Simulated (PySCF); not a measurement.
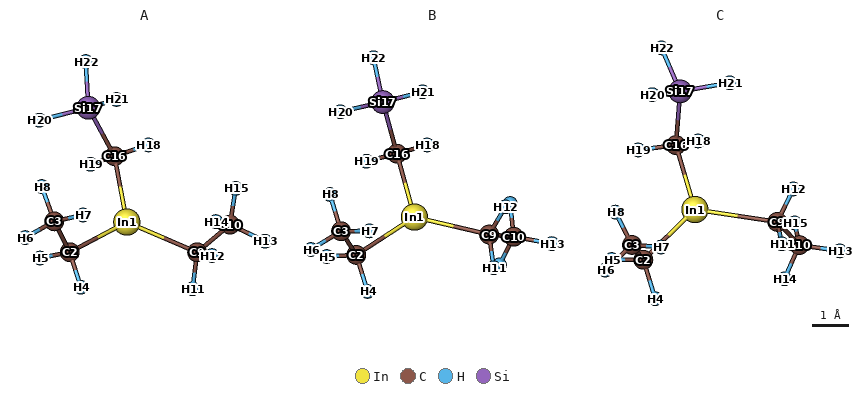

3 geometries from one relaxation of C$_{5}$H$_{15}$InSi, in shuffled order. Style: ball-and-stick. Shown at a tilt.

The start comes from GFN2-xTB. Its atoms were then displaced at random by about 0.03 Å.

These are results of PySCF 2.14.0, density-fitted response routines, PBE0-D3(BJ)/def2-SVP geometry optimisation, gas phase, not measurements. 

Put them in the order of the run, from the start to the converged end.

C, B, A. They are steps 0, 14, 25, at +0.742 eV, +0.023 eV relative to the last. H11 moves most after the best rigid fit: 2.18 Å. Largest moves by element: H 2.18 Å, C 1.02 Å, Si 0.65 Å, In 0.42 Å. Some distances before and after: In1–C9 2.396 → 2.185 Å, Si17–H20 1.430 → 1.498 Å, C10–H13 1.165 → 1.104 Å, C2–H4 1.156 → 1.102 Å. Among the angles between lasting bonds that change: In1–C2–H4 115.8° → 108.4°, In1–C2–C3 108.3° → 114.0°, C2–In1–C9 119.7° → 125.3°. Among other motions, groups turn about In1–C9 by about 80°, In1–C16 by about 50°, In1–C2 by about 25°. The energy falls by 0.742 eV in 25 geometry steps.

The PBE0-D3(BJ)/def2-SVP geometry optimisation behind this (22 atoms in its input) took 27 min on one thread of AMD EPYC, with a peak memory of 0.84 GiB. The host was shared with other jobs.
